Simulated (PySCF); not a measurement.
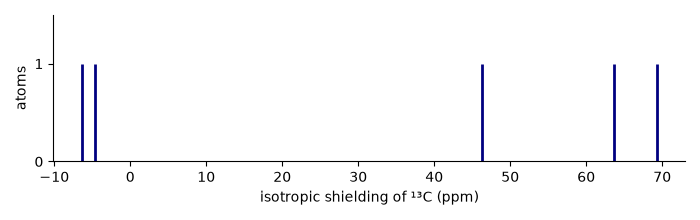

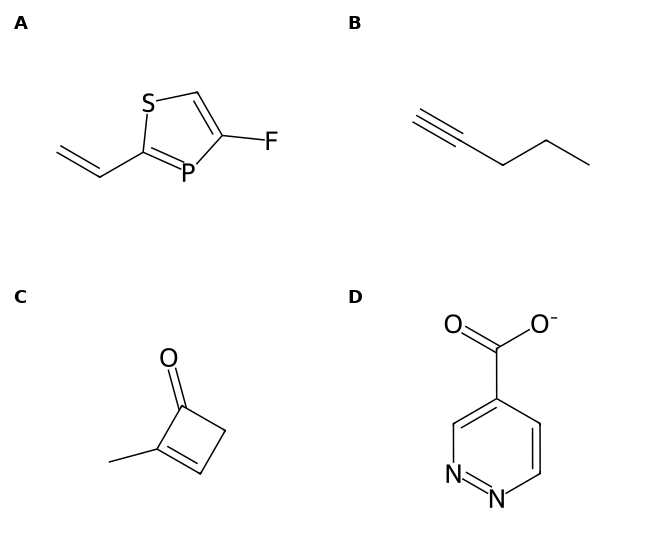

The sticks are computed shieldings of one of the molecules, for one fixed geometry (GFN2-xTB) with near-equal lines merged to their mean. Low shielding means a high chemical shift. Method: GIAO PBE0/pcSseg-1 NMR shielding, non-relativistic, gas phase (PySCF 2.14.0).

Question: Match the spectrum to a structure.

Answer: A, `C=Cc1pc(F)cs1`. Its 5 C atoms give lines at −6.4, −4.6, 46.3, 63.7, 69.3 ppm.

The geometry is semi-empirical. Around P such bond lengths and angles can be off by a tenth of an ångström or more and by several degrees, and values that hang on the shape move with them.

Timing: 4 timed runs behind this (PBE0/pcSseg-1 NMR shielding; inputs of 12 to 13 atoms) took 25 to 54 s of wall time each, on one thread (processor not recorded).
